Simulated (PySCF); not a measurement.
## Electronic structure of C$_{5}$H$_{8}$N$_{2}$O (SMILES CCCc1ncno1) in real space

```xyz
16

C    -1.7480    0.8659   -0.0225
C    -1.4596   -0.5014    0.5837
C    -0.2449   -1.1717   -0.0729
C     0.9920   -0.3994    0.1787
N     1.7465    0.1997   -0.6955
C     2.7186    0.7525    0.0731
N     2.5771    0.5136    1.3407
O     1.4501   -0.2419    1.4267
H    -0.9052    1.5386    0.1201
H    -2.6225    1.3104    0.4461
H    -1.9339    0.7785   -1.0905
H    -1.2748   -0.4004    1.6549
H    -2.3257   -1.1519    0.4501
H    -0.1194   -2.1752    0.3395
H    -0.3822   -1.2408   -1.1518
H     3.5244    1.3325   -0.3244
```

Geometry: GFN2-xTB.

Computed with PBE0/pcSseg-1, SCF density, gas phase, non-relativistic in PySCF 2.14.0.

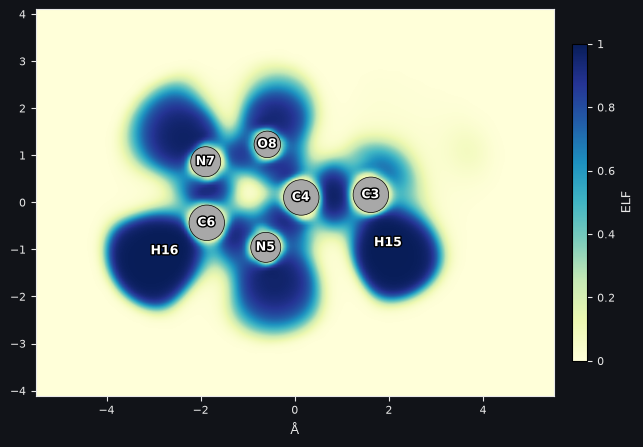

Figure 1. Electron localisation function on the plane of atoms N5, C6 and N7. Grey discs cover the atomic cores.

### Read the bonding off the picture.

Atoms in the plane: C, N, O and H.
C–N (1.30 Å): the ELF peaks at about 0.90 between the atoms, as expected for localised, covalent bonding.
C–O (1.34 Å): the ELF peaks at about 0.90 between the atoms: a shared but strongly polarised pair.
N–O (1.36 Å): the ELF peaks at about 0.85 between the atoms, as expected for localised, covalent bonding.
C–C (1.48 Å): the ELF peaks at about 0.95 between the atoms (a shared electron pair).
C–H (1.07 Å): the ELF climbs to about 1 towards the hydrogen, as it does in any bond to H (an ordinary covalent bond to hydrogen).
The ELF also peaks beside N5, N7 and O8, away from the bonds: lone-pair regions.

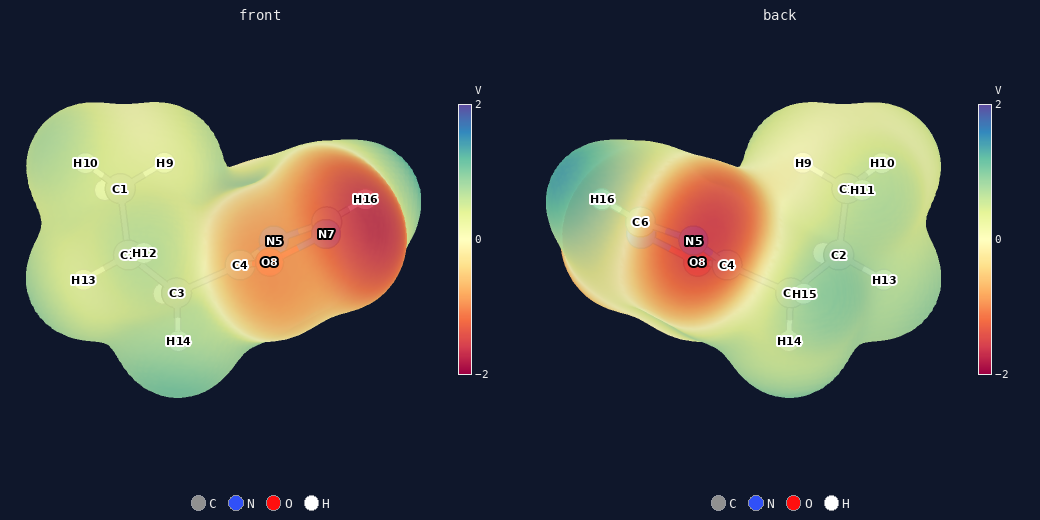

Figure 2. The molecular electrostatic potential painted on the density surface at 0.002 e/bohr³, seen from the front and from behind; red is negative and blue positive.

### Describe the electrostatic potential map.

The most negative region (about −1.7 V) lies over N7, the most positive (about +1.3 V) over H16. N7 is a likely acceptor of a hydrogen bond.

### What dipole moment does the calculation give?

Its dipole moment is 2.06 D.

Cost: the PBE0/pcSseg-1 NMR shielding run behind this (16 atoms in its input) needed 30 s of wall time on one thread of Arm Neoverse V1, with a peak memory of 0.78 GiB. The host was shared, so the time is rough.
